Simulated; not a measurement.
# C$_{5}$H$_{9}$Al (SMILES C#[C][Al]([CH3])[CH2]C): what the fields show

```csv
atom,x (Å),y (Å),z (Å)
C,2.9399,0.5372,-0.6104
C,1.8615,0.4830,-0.0357
C,-0.0193,1.3445,2.5722
C,-1.2596,-0.6540,-0.0055
C,-2.6278,-0.7396,0.6904
Al,0.1602,0.3954,0.8666
H,3.8881,0.5858,-1.1156
H,0.2495,2.4102,2.4615
H,-1.0343,1.2944,2.9988
H,0.6793,0.9313,3.3223
H,-1.3751,-0.2484,-1.0303
H,-0.8501,-1.6701,-0.1726
H,-2.5514,-1.1882,1.6955
H,-3.0854,0.2556,0.8230
H,-3.3499,-1.3504,0.1212
```

Geometry: B3LYP/def2-SVP.

The calculation used isolated molecule in a Gaussian basis; Kohn-Sham density functional theory, functional PBE0.

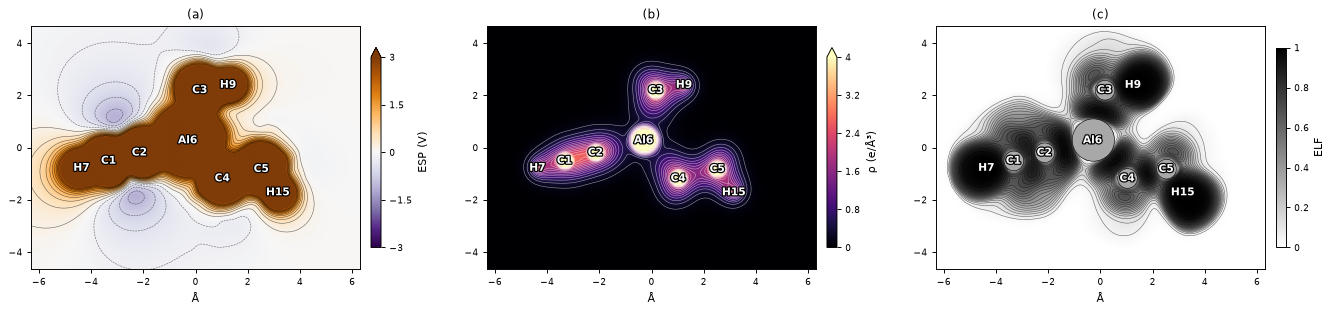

Figure 1. (a) electrostatic potential; (b) total electron density; (c) ELF on the plane of atoms C2, Al6 and C4. Grey discs cover the atomic cores in the ELF map.

### Describe what can be read from this map.

The plane passes through C, Al and H nuclei.
C–C (1.22 Å): the density is about 2.7 e/Å³ at the midpoint; the ELF peaks at about 0.85 between the atoms (a short, multiple covalent bond).
C–Al (1.93 Å): ρ is about 0.7 e/Å³ halfway; the ELF peaks at about 1 between the atoms; a shared but strongly polarised pair.
C–H (1.08 Å): ρ at the midpoint is about 2 e/Å³; the ELF climbs to about 1 towards the hydrogen, as it does in any bond to H (an ordinary covalent bond to hydrogen).
C–Al (1.97 Å): ρ at the midpoint is about 0.72 e/Å³; the ELF peaks at about 0.95 between the atoms: a shared but strongly polarised pair.
In this plane, outside the dense part of the molecule, the potential is most negative (−1.1 V) near C2.

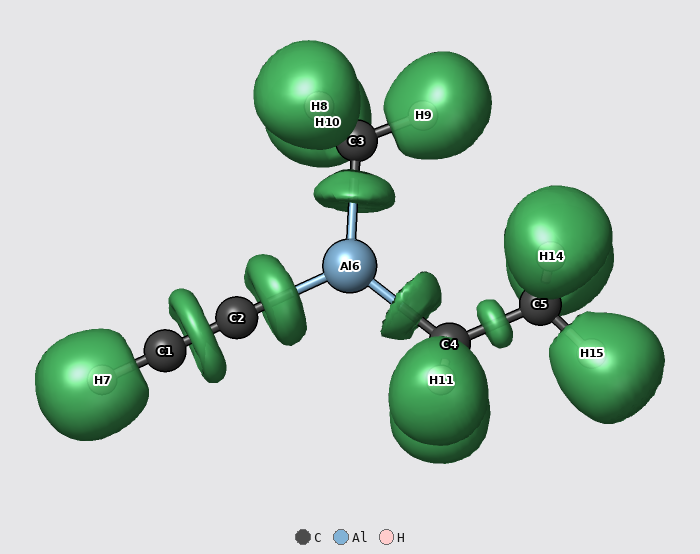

Figure 2. Isosurface of the ELF at 0.85 (green), seen across its widest extent. Only the valence region is drawn (cores and ρ < 0.01 e/Å³ removed).

### Where are the electrons localised?

At this value the surface marks out two regions between bonded Al–C atoms (shared pairs), two regions between bonded C–C atoms (shared pairs), nine regions around hydrogen nuclei and one lobe of the valence shell of C pointing towards Al (polar bonds).

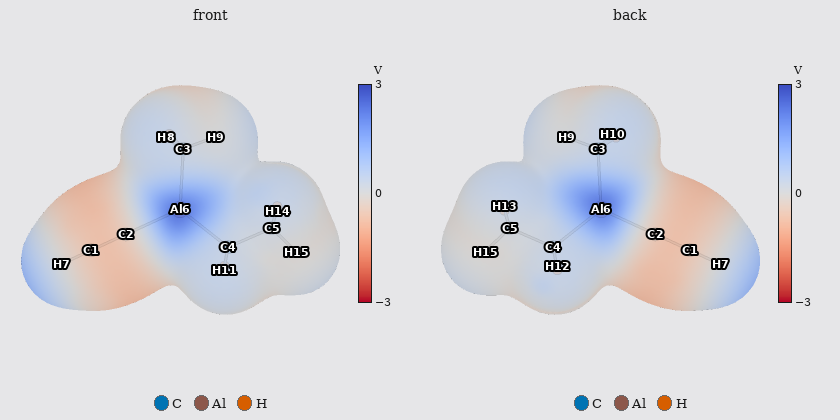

Figure 3. The molecular electrostatic potential painted on the density surface at 0.001 e/bohr³, seen from the front and from behind; the colour scale runs from red (negative) to blue (positive).

### Where is the surface potential most negative and most positive?

The most negative region (about −0.8 V, or −18 kcal/mol for a unit charge) lies over C1 and C2, the most positive (about +2.1 V, or +48 kcal/mol for a unit charge) over Al6.

### What dipole moment does the calculation give?

Its dipole moment is 0.22 D.

Timing: the run behind this (15 atoms in its input) needed 8.7 s (wall time) on 2 threads of Arm Neoverse V1. Command: `dft run input.yaml --threads 2 --pin off --max-ram 5220MiB --events-out events.jsonl --progress --plain --runs-dir runs`. The host was shared, so the time is rough. The program was a development build.
